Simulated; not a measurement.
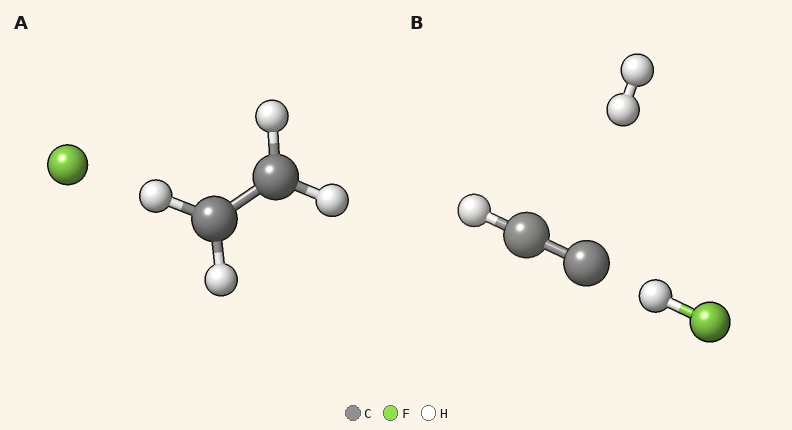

2 stationary structures of one formula. State: charge −1, singlet. Geometries: PBE0-D4/def2-TZVPD. Electronic energies: RHF-CCSD(T) (frozen core)/def2-TZVPPD, without zero-point energy. No frequency run is at hand to confirm each as a minimum. Each is one conformer, not always the lowest.

Question: Rank them by energy, lowest first.

Answer: A is lowest (Cs); B lies 146.7 kJ/mol above it (Cs).

Give E(B) − E(A) in kJ/mol at these levels too: RHF-CCSD(T) (frozen core)/def2-TZVPPD; PBE0-D4/def2-TZVPPD; PBE0-D4/def2-TZVPD; ωB97M-V/def2-TZVPPD; B3LYP-D4/def2-TZVPPD; r2SCAN-D4/def2-TZVPPD; PBE-D4/def2-TZVPPD.

| level | E(B) − E(A) (kJ/mol) |
| --- | --- |
| RHF-CCSD(T) (frozen core)/def2-TZVPPD | +146.7 |
| PBE0-D4/def2-TZVPPD | +165.0 |
| PBE0-D4/def2-TZVPD | +165.3 |
| ωB97M-V/def2-TZVPPD | +151.7 |
| B3LYP-D4/def2-TZVPPD | +155.3 |
| r2SCAN-D4/def2-TZVPPD | +154.5 |
| PBE-D4/def2-TZVPPD | +156.6 |

Cost: 14 timed runs behind this (inputs of 7 atoms) needed 1.6 to 53 s of wall time each (median 3.3 s), on 2 threads of Arm Neoverse V1. The hosts were shared, so the times are rough. The program was a development build.
